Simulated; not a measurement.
Nudged elastic band, with input and output: CH$_{8}$GeO

System: CH$_{8}$GeO.
Method: RKS PBE-D4/def2-SVP.

It belongs to a series of runs on one base structure; here: band between the two ends. Figures and captions count atoms from 1; the log counts them from 0 in places.

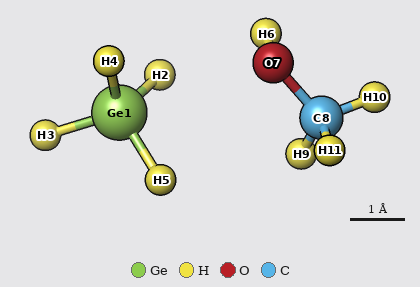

*The structure as given in the input (ball-and-stick view, seen at a tilt; atoms are numbered from 1 in the order of the input). Sticks mark near contacts.*

Bond lengths as drawn: C–H 1.11 to 1.12 Å, C–O 1.41 Å, Ge–H 1.54 to 1.55 Å and H–O 0.97 Å.

The input:
```yaml
crystal:
  periodic: [false, false, false]
  atoms:
    - { symbol: Ge, position_ang: [-0.509186, 0.880472, -1.692555] }
    - { symbol: H, position_ang: [0.920703, 0.278417, -1.666934] }
    - { symbol: H, position_ang: [-0.913531, 1.067899, -3.18096] }
    - { symbol: H, position_ang: [-0.5253, 2.254395, -0.987816] }
    - { symbol: H, position_ang: [-1.50112, -0.099748, -1.025939] }
    - { symbol: H, position_ang: [1.395679, 0.325968, 0.725314] }
    - { symbol: O, position_ang: [0.555616, 0.346581, 1.218663] }
    - { symbol: C, position_ang: [0.231033, -0.985601, 1.567956] }
    - { symbol: H, position_ang: [0.073699, -1.649322, 0.682732] }
    - { symbol: H, position_ang: [0.995554, -1.462666, 2.227171] }
    - { symbol: H, position_ang: [-0.723245, -0.956398, 2.132266] }
basis:
  gaussian: { orbitals: def2-SVP }
hamiltonian:
  xc: pbe
  dispersion: d4
neb:
  order_check: false
  images: 5
  f_tol: 0.05
  max_iterations: 60
  final_atoms:
    - { symbol: Ge, position_ang: [-1.0977335, 0.71867879, -1.07647198] }
    - { symbol: H, position_ang: [3.11207519, 0.84958154, 0.72508046] }
    - { symbol: H, position_ang: [-1.37909658, -0.39202852, -2.1310296] }
    - { symbol: H, position_ang: [-0.50134982, 1.9911244, -1.71636416] }
    - { symbol: H, position_ang: [-2.39093938, 1.02273789, -0.26393521] }
    - { symbol: H, position_ang: [2.37959231, 0.7528538, 0.50047736] }
    - { symbol: O, position_ang: [0.19298656, 0.14841347, 0.05438594] }
    - { symbol: C, position_ang: [-0.04271499, -1.02347645, 0.80912731] }
    - { symbol: H, position_ang: [-0.22095866, -1.92237127, 0.16988137] }
    - { symbol: H, position_ang: [0.86004102, -1.2224805, 1.42499909] }
    - { symbol: H, position_ang: [-0.91200015, -0.92303615, 1.50374743] }
  initial_path:
    images:
      - { positions_ang: [[-0.509186, 0.880472, -1.692555], [0.920703, 0.278417, -1.666934], [-0.913531, 1.067899, -3.18096], [-0.5253, 2.254395, -0.987816], [-1.50112, -0.099748, -1.025939], [1.395679, 0.325968, 0.725314], [0.555616, 0.346581, 1.218663], [0.231033, -0.985601, 1.567956], [0.073699, -1.649322, 0.682732], [0.995554, -1.462666, 2.227171], [-0.723245, -0.956398, 2.132266]] }
      - { positions_ang: [[-0.53817294, 0.88896006, -1.50766083], [1.079844, 0.48216729, -1.49135927], [-0.79741893, 0.84403466, -2.97074585], [-0.53159683, 2.30252418, -0.98667933], [-1.63664636, 0.08258303, -0.86077168], [1.40999214, 0.31075204, 0.3584735], [0.53898336, 0.14469908, 0.92041821], [0.2017402, -1.02384649, 1.50830432], [0.21224063, -1.80641307, 0.85432473], [0.85789099, -1.21931543, 2.25837725], [-0.79695425, -1.00614836, 1.91721696]] }
      - { positions_ang: [[-0.56715988, 0.89744813, -1.32276666], [1.238985, 0.68591758, -1.31578454], [-0.68130686, 0.62017033, -2.76053169], [-0.53789367, 2.35065336, -0.98554265], [-1.77217273, 0.26491406, -0.69560436], [1.42430528, 0.29553607, -0.00836701], [0.52235072, -0.05718284, 0.62217341], [0.17244741, -1.06209197, 1.44865263], [0.35078226, -1.96350415, 1.02591746], [0.72022798, -0.97596486, 2.28958349], [-0.87066351, -1.05589871, 1.70216791]] }
      - { positions_ang: [[-0.59614683, 0.90593619, -1.13787249], [1.39812599, 0.88966787, -1.14020982], [-0.5651948, 0.39630599, -2.55031754], [-0.5441905, 2.39878254, -0.98440598], [-1.90769909, 0.44724509, -0.53043704], [1.43861843, 0.28032011, -0.37520751], [0.50571809, -0.25906475, 0.32392862], [0.14315461, -1.10033746, 1.38900095], [0.48932388, -2.12059522, 1.19751019], [0.58256497, -0.73261429, 2.32078974], [-0.94437276, -1.10564907, 1.48711887]] }
      - { positions_ang: [[-0.76334238, 0.84351706, -1.11740565], [1.96944239, 0.87630576, -0.51844639], [-0.83649539, 0.13352782, -2.41055489], [-0.52991027, 2.26289649, -1.22839204], [-2.06877919, 0.63907603, -0.4416031], [1.75227639, 0.43783134, -0.08331255], [0.40147424, -0.12323868, 0.23408106], [0.08119808, -1.07471712, 1.19570974], [0.25256304, -2.05452057, 0.85496725], [0.67505699, -0.89590303, 2.02219286], [-0.93358189, -1.04477809, 1.49266172]] }
      - { positions_ang: [[-0.93053794, 0.78109792, -1.09693882], [2.54075879, 0.86294365, 0.10331703], [-1.10779598, -0.12925035, -2.27079225], [-0.51563005, 2.12701045, -1.4723781], [-2.22985929, 0.83090696, -0.35276915], [2.06593435, 0.59534257, 0.2085824], [0.2972304, 0.0125874, 0.1442335], [0.01924155, -1.04909679, 1.00241852], [0.01580219, -1.98844592, 0.51242431], [0.76754901, -1.05919176, 1.72359598], [-0.92279102, -0.98390712, 1.49820457]] }
      - { positions_ang: [[-1.0977335, 0.71867879, -1.07647198], [3.11207519, 0.84958154, 0.72508046], [-1.37909658, -0.39202852, -2.1310296], [-0.50134982, 1.9911244, -1.71636416], [-2.39093938, 1.02273789, -0.26393521], [2.37959231, 0.7528538, 0.50047736], [0.19298656, 0.14841347, 0.05438594], [-0.04271499, -1.02347645, 0.80912731], [-0.22095866, -1.92237127, 0.16988137], [0.86004102, -1.2224805, 1.42499909], [-0.91200015, -0.92303615, 1.50374743]] }
```

Hardware: 2 threads of Intel Xeon (Sapphire Rapids), 16 GiB of memory available, shared host.

Launched with:
```bash
dft run input.yaml --threads 2 --pin off --max-ram 3072MiB --backend cpu --events-out ev --progress --plain --runs-dir out
```

Output:
```
Engine: dft, x86_64-unknown-linux-gnu
Functional definition: PBE
  parameter kappa = 0.804
  parameter beta = 0.06672455060314922
  exchange = pbe_x(kappa = kappa, mu = beta*pi^2/3)
  correlation = pbe_c(beta = beta)
1116 factors; their error is unknown
mean field evaluation 1: about -59703.9042 eV, gradient 5.3e1 eV
mean field evaluation 2: about -59693.0422 eV, gradient 9.0e1 eV
mean field evaluation 4: about -59709.5638 eV, gradient 5.4e0 eV
mean field evaluation 8: about -59709.6226 eV, gradient 6.5e-2 eV
mean field evaluation 16: about -59709.5696 eV, gradient 6.5e-5 eV
mean field -59709.56956593 eV, -2194.2862089481 hartree, gradient 6.5e-5 eV, S^2 0.000000; 0 other end points of the search recorded, 0 dependent functions left out
the calculation of the forces begins
reference -59709.56960346 eV, -2194.2862103273 hartree; 27, 27 occupied and 73, 73 virtual orbitals, 1116 factors
1116 factors; their error is unknown
mean field evaluation 32: about -59709.4733 eV, gradient 1.5e-5 eV
mean field -59709.47328822 eV, -2194.2826708073 hartree, gradient 1.5e-5 eV, S^2 0.000000; 0 other end points of the search recorded, 0 dependent functions left out
[... from here on the field's lines of each further geometry are left out, up to the last ...]
NEB iter   1: max|band force component| = 1.323e1 eV/Å  barrier→ = 2.4744 eV  barrier← = 2.3925 eV  Δτ_max = 0.2000 Å  (177 SCF iters)
NEB iter   2: max|band force component| = 2.092e0 eV/Å  barrier→ = 1.4469 eV  barrier← = 1.3649 eV  Δτ_max = 0.1955 Å  (146 SCF iters)
NEB iter   3: max|band force component| = 1.312e0 eV/Å  barrier→ = 1.0828 eV  barrier← = 1.0009 eV  Δτ_max = 0.1980 Å  (142 SCF iters)
NEB iter   4: max|band force component| = 8.241e-1 eV/Å  barrier→ = 0.9948 eV  barrier← = 0.9128 eV  Δτ_max = 0.1933 Å  (136 SCF iters)
NEB iter   5: max|band force component| = 1.923e0 eV/Å  barrier→ = 0.9620 eV  barrier← = 0.8800 eV  Δτ_max = 0.0999 Å  (131 SCF iters)
NEB iter   6: max|band force component| = 6.157e-1 eV/Å  barrier→ = 0.8247 eV  barrier← = 0.7427 eV  Δτ_max = 0.1946 Å  (136 SCF iters)
NEB iter   7: max|band force component| = 5.137e-1 eV/Å  barrier→ = 0.8304 eV  barrier← = 0.7484 eV  CI = image 2  Δτ_max = 0.2000 Å  (135 SCF iters)
NEB iter   8: max|band force component| = 1.256e0 eV/Å  barrier→ = 1.2555 eV  barrier← = 1.1735 eV  CI = image 2  Δτ_max = 0.0996 Å  (139 SCF iters)
NEB iter   9: max|band force component| = 1.699e0 eV/Å  barrier→ = 1.4756 eV  barrier← = 1.3936 eV  CI = image 2  Δτ_max = 0.1007 Å  (137 SCF iters)
NEB iter  10: max|band force component| = 1.318e0 eV/Å  barrier→ = 1.5970 eV  barrier← = 1.5150 eV  CI = image 2  Δτ_max = 0.1975 Å  (136 SCF iters)
NEB iter  11: max|band force component| = 8.407e-1 eV/Å  barrier→ = 1.6813 eV  barrier← = 1.5993 eV  CI = image 2  Δτ_max = 0.1977 Å  (135 SCF iters)
NEB iter  12: max|band force component| = 1.064e0 eV/Å  barrier→ = 1.6206 eV  barrier← = 1.5386 eV  CI = image 2  Δτ_max = 0.2000 Å  (135 SCF iters)
NEB iter  13: max|band force component| = 7.157e-1 eV/Å  barrier→ = 1.7016 eV  barrier← = 1.6196 eV  CI = image 2  Δτ_max = 0.1835 Å  (143 SCF iters)
NEB iter  14: max|band force component| = 1.022e0 eV/Å  barrier→ = 1.7439 eV  barrier← = 1.6619 eV  CI = image 2  Δτ_max = 0.0875 Å  (136 SCF iters)
NEB iter  15: max|band force component| = 5.093e-1 eV/Å  barrier→ = 1.6655 eV  barrier← = 1.5835 eV  CI = image 2  Δτ_max = 0.0877 Å  (137 SCF iters)
NEB iter  16: max|band force component| = 2.065e-1 eV/Å  barrier→ = 1.6499 eV  barrier← = 1.5679 eV  CI = image 2  Δτ_max = 0.0590 Å  (137 SCF iters)
NEB iter  17: max|band force component| = 9.481e-2 eV/Å  barrier→ = 1.6427 eV  barrier← = 1.5608 eV  CI = image 2  Δτ_max = 0.0458 Å  (132 SCF iters)
NEB iter  18: max|band force component| = 1.844e-1 eV/Å  barrier→ = 1.6383 eV  barrier← = 1.5563 eV  CI = image 2  Δτ_max = 0.0229 Å  (139 SCF iters)
NEB iter  19: max|band force component| = 1.510e-1 eV/Å  barrier→ = 1.6356 eV  barrier← = 1.5536 eV  CI = image 2  Δτ_max = 0.0458 Å  (131 SCF iters)
NEB iter  20: max|band force component| = 1.308e-1 eV/Å  barrier→ = 1.6312 eV  barrier← = 1.5492 eV  CI = image 2  Δτ_max = 0.0918 Å  (130 SCF iters)
NEB iter  21: max|band force component| = 1.142e-1 eV/Å  barrier→ = 1.6241 eV  barrier← = 1.5421 eV  CI = image 2  Δτ_max = 0.0917 Å  (136 SCF iters)
NEB iter  22: max|band force component| = 1.360e-1 eV/Å  barrier→ = 1.6184 eV  barrier← = 1.5364 eV  CI = image 2  Δτ_max = 0.0459 Å  (136 SCF iters)
NEB iter  23: max|band force component| = 1.521e-1 eV/Å  barrier→ = 1.6149 eV  barrier← = 1.5329 eV  CI = image 2  Δτ_max = 0.0459 Å  (137 SCF iters)
NEB iter  24: max|band force component| = 1.433e-1 eV/Å  barrier→ = 1.6143 eV  barrier← = 1.5324 eV  CI = image 2  Δτ_max = 0.0458 Å  (136 SCF iters)
NEB iter  25: max|band force component| = 1.440e-1 eV/Å  barrier→ = 1.6093 eV  barrier← = 1.5273 eV  CI = image 2  Δτ_max = 0.0458 Å  (138 SCF iters)
NEB iter  26: max|band force component| = 1.266e-1 eV/Å  barrier→ = 1.6104 eV  barrier← = 1.5284 eV  CI = image 2  Δτ_max = 0.0456 Å  (137 SCF iters)
NEB iter  27: max|band force component| = 1.562e-1 eV/Å  barrier→ = 1.6103 eV  barrier← = 1.5283 eV  CI = image 2  Δτ_max = 0.0229 Å  (139 SCF iters)
NEB iter  28: max|band force component| = 1.524e-1 eV/Å  barrier→ = 1.6102 eV  barrier← = 1.5283 eV  CI = image 2  Δτ_max = 0.0229 Å  (134 SCF iters)
NEB iter  29: max|band force component| = 1.287e-1 eV/Å  barrier→ = 1.6101 eV  barrier← = 1.5281 eV  CI = image 2  Δτ_max = 0.0229 Å  (126 SCF iters)
NEB iter  30: max|band force component| = 9.606e-2 eV/Å  barrier→ = 1.6101 eV  barrier← = 1.5281 eV  CI = image 2  Δτ_max = 0.0229 Å  (130 SCF iters)
NEB iter  31: max|band force component| = 6.069e-2 eV/Å  barrier→ = 1.6101 eV  barrier← = 1.5281 eV  CI = image 2  Δτ_max = 0.0229 Å  (126 SCF iters)
the calculation of the forces begins
reference -59709.46116320 eV, -2194.2822252211 hartree; 27, 27 occupied and 73, 73 virtual orbitals, 1116 factors
1116 factors; their error is unknown
mean field evaluation 1280: about -59707.9241 eV, gradient 1.6e-1 eV
mean field -59707.92412128 eV, -2194.2257399727 hartree, gradient 8.5e-6 eV, S^2 0.000000; 1 other end points of the search recorded, 0 dependent functions left out
the calculation of the forces begins
reference -59707.92415887 eV, -2194.2257413539 hartree; 27, 27 occupied and 73, 73 virtual orbitals, 1116 factors
NEB iter  32: max|band force component| = 4.154e-2 eV/Å  barrier→ = 1.6101 eV  barrier← = 1.5281 eV  CI = image 2  Δτ_max = 0.0000 Å  (254 SCF iters)
```

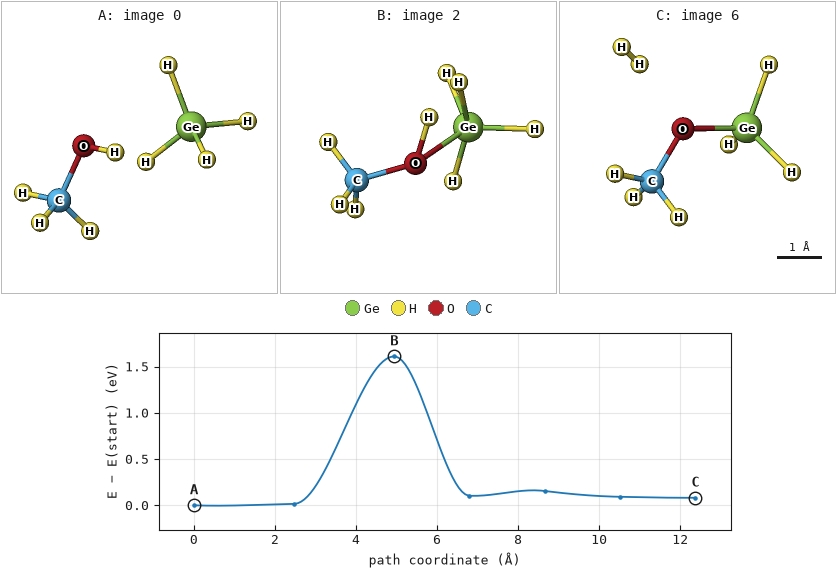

*Images of the last band (counted from 0; ball-and-stick, seen at a tilt) above the energy along the path; the line is a cubic interpolation that uses the forces.*

The highest image is number 2, 1.610 eV above the start and 1.528 eV above the end (the climbing image); the end lies 0.082 eV above the start. The path is 12.37 Å long. The band converged in 32 iterations.

```
Total energy: -59708.10103143 eV, -2194.2322413006 hartree
Atom 0 at    -0.531152     0.833654    -1.068711 Å, force     0.003360    -0.004931     0.002350 eV/Å
Atom 1 at     1.395479     0.849875    -1.105385 Å, force     0.001448    -0.000105     0.001008 eV/Å
Atom 2 at    -0.554414     0.767038    -2.617953 Å, force    -0.000003    -0.001400     0.001542 eV/Å
Atom 3 at    -0.470371     2.270037    -0.479542 Å, force    -0.000433     0.000455    -0.000520 eV/Å
Atom 4 at    -1.892554     0.219789    -0.574021 Å, force    -0.000627     0.000237     0.000730 eV/Å
Atom 5 at     1.251034     0.002240    -0.451356 Å, force    -0.000702    -0.001622    -0.005497 eV/Å
Atom 6 at     0.388452    -0.705853    -0.063031 Å, force    -0.001090     0.009243     0.006930 eV/Å
Atom 7 at     0.156475    -0.993624     1.312754 Å, force    -0.003356    -0.004665    -0.004468 eV/Å
Atom 8 at     0.646426    -1.952676     1.580930 Å, force     0.000895     0.001332    -0.002100 eV/Å
Atom 9 at     0.545051    -0.190357     1.978952 Å, force    -0.000322     0.001010     0.000996 eV/Å
Atom 10 at    -0.934525    -1.100127     1.487259 Å, force     0.000829     0.000446    -0.000970 eV/Å
Dipole moment:    -0.068128    -0.087353     0.336697 e Å
this run last wrote the band of iteration 32 to [file]
```

The last band as extended XYZ (Å, eV, eV/Å):
```
11
Properties=species:S:1:pos:R:3:forces:R:3 image=0 energy=-59709.71107
Ge   -0.5092    0.8805   -1.6926   -0.0015   0.0017   0.0060
H     0.9207    0.2784   -1.6669    0.0021  -0.0003   0.0001
H    -0.9135    1.0679   -3.1810   -0.0022  -0.0003  -0.0034
H    -0.5253    2.2544   -0.9878    0.0022  -0.0015  -0.0018
H    -1.5011   -0.0997   -1.0259   -0.0011  -0.0002  -0.0015
H     1.3957    0.3260    0.7253    0.0009   0.0014   0.0020
O     0.5556    0.3466    1.2187    0.0037   0.0097  -0.0046
C     0.2310   -0.9856    1.5680   -0.0101  -0.0286   0.0064
H     0.0737   -1.6493    0.6827    0.0031   0.0139   0.0164
H     0.9956   -1.4627    2.2272   -0.0131   0.0076  -0.0108
H    -0.7232   -0.9564    2.1323    0.0162  -0.0033  -0.0088
11
Properties=species:S:1:pos:R:3:forces:R:3 image=1 energy=-59709.69558
Ge   -0.5654    1.0407   -1.5941    0.0030   0.0009  -0.0050
H     0.8531    0.4631   -1.8520   -0.0135  -0.0049  -0.0159
H    -1.2018    1.3393   -2.9769   -0.0153   0.0158  -0.0068
H    -0.4705    2.3403   -0.7683    0.0048   0.0033  -0.0040
H    -1.4372   -0.0116   -0.8669    0.0072   0.0018  -0.0061
H     1.3050   -0.3339    0.0841    0.0104  -0.0041   0.0108
O     1.0178    0.0121    0.9488   -0.0084  -0.0157   0.0239
C     0.2828   -1.0070    1.6017    0.0137   0.0411  -0.0360
H     0.8444   -1.9668    1.6827    0.0078  -0.0093   0.0308
H     0.0687   -0.6538    2.6302   -0.0059  -0.0146   0.0096
H    -0.6970   -1.2225    1.1105   -0.0038  -0.0143  -0.0014
11
Properties=species:S:1:pos:R:3:forces:R:3 image=2 energy=-59708.10099
Ge   -0.5312    0.8337   -1.0687    0.0034  -0.0049   0.0024
H     1.3955    0.8499   -1.1054    0.0014  -0.0001   0.0010
H    -0.5544    0.7670   -2.6180    0.0000  -0.0014   0.0015
H    -0.4704    2.2700   -0.4795   -0.0004   0.0005  -0.0005
H    -1.8926    0.2198   -0.5740   -0.0006   0.0002   0.0007
H     1.2510    0.0022   -0.4514   -0.0007  -0.0016  -0.0055
O     0.3885   -0.7059   -0.0630   -0.0011   0.0092   0.0069
C     0.1565   -0.9936    1.3128   -0.0034  -0.0047  -0.0045
H     0.6464   -1.9527    1.5809    0.0009   0.0013  -0.0021
H     0.5451   -0.1904    1.9790   -0.0003   0.0010   0.0010
H    -0.9345   -1.1001    1.4873    0.0008   0.0004  -0.0010
11
Properties=species:S:1:pos:R:3:forces:R:3 image=3 energy=-59709.60759
Ge   -0.9926    0.6226   -0.8430   -0.0130   0.0002   0.0018
H     2.5508    0.8871   -1.0782    0.0262  -0.0010   0.0017
H    -0.7265    0.6006   -2.3633   -0.0033  -0.0048   0.0051
H    -0.5917    1.9802   -0.1959   -0.0027  -0.0063   0.0042
H    -2.4718    0.2844   -0.5001   -0.0122   0.0017   0.0013
H     2.0475    0.3516   -0.8427    0.0176   0.0063  -0.0076
O     0.0568   -0.6987   -0.1870   -0.0056  -0.0042   0.0048
C     0.0288   -0.9427    1.2055   -0.0041   0.0025  -0.0071
H     0.6706   -1.8240    1.4170    0.0022   0.0028  -0.0037
H     0.4241   -0.0860    1.8037   -0.0029   0.0035  -0.0023
H    -0.9962   -1.1751    1.5839   -0.0022  -0.0008   0.0016
11
Properties=species:S:1:pos:R:3:forces:R:3 image=4 energy=-59709.55619
Ge   -0.9013    0.7984   -0.7860   -0.0035   0.0006   0.0064
H     2.7055    0.6301   -1.3045    0.0138  -0.0194   0.0079
H    -0.3291    0.3885   -2.1721   -0.0080  -0.0238   0.0092
H    -0.8985    2.3369   -0.6252   -0.0111   0.0082  -0.0293
H    -2.3150    0.1838   -0.5702   -0.0024   0.0041   0.0097
H     2.2236    0.4367   -0.7344    0.0044   0.0157   0.0107
O     0.1660    0.1988    0.5412   -0.0008   0.0338   0.0213
C    -0.1104   -0.9919    1.2492    0.0012   0.0046  -0.0075
H     0.5071   -1.8465    0.8856   -0.0070   0.0049  -0.0322
H     0.1333   -0.8335    2.3228    0.0104  -0.0281   0.0045
H    -1.1814   -1.3014    1.1936    0.0031  -0.0005  -0.0008
11
Properties=species:S:1:pos:R:3:forces:R:3 image=5 energy=-59709.61894
Ge   -0.9939    0.7484   -0.9260   -0.0003  -0.0004   0.0005
H     3.0482    0.7587   -0.3328    0.0014  -0.0008   0.0044
H    -0.6848   -0.2002   -2.1206   -0.0027  -0.0027   0.0003
H    -0.5965    2.2103   -1.2218    0.0004  -0.0004  -0.0026
H    -2.4896    0.6175   -0.5163   -0.0014   0.0017   0.0011
H     2.3268    0.6721   -0.0726   -0.0001   0.0009   0.0021
O     0.0335    0.2892    0.4908   -0.0017   0.0006  -0.0011
C    -0.1346   -1.0008    1.0451    0.0009   0.0006  -0.0010
H     0.1271   -1.8186    0.3306   -0.0009   0.0006  -0.0031
H     0.5409   -1.0924    1.9216    0.0034  -0.0006  -0.0020
H    -1.1772   -1.1842    1.4019    0.0010   0.0006   0.0014
11
Properties=species:S:1:pos:R:3:forces:R:3 image=6 energy=-59709.62911
Ge   -1.0977    0.7187   -1.0765   -0.0077   0.0043  -0.0075
H     3.1121    0.8496    0.7251   -0.0077   0.0002  -0.0016
H    -1.3791   -0.3920   -2.1310    0.0026   0.0067   0.0128
H    -0.5013    1.9911   -1.7164    0.0000  -0.0042   0.0032
H    -2.3909    1.0227   -0.2639    0.0136  -0.0064  -0.0043
H     2.3796    0.7529    0.5005    0.0083   0.0005   0.0020
O     0.1930    0.1484    0.0544   -0.0117  -0.0002  -0.0059
C    -0.0427   -1.0235    0.8091    0.0014  -0.0072   0.0052
H    -0.2210   -1.9224    0.1699    0.0019   0.0072   0.0056
H     0.8600   -1.2225    1.4250   -0.0088  -0.0008  -0.0036
H    -0.9120   -0.9230    1.5037    0.0083   0.0000  -0.0061
```

Key numbers:

```tsv
quantity	value
outcome	converged
highest image above the start	1.610 eV
highest image above the end	1.528 eV
wall time	2.7 min (CPU time 5.1 min)
peak memory	0.16 GiB
```

Notes:

Whether the highest image is a saddle point, and of what order, was not checked.
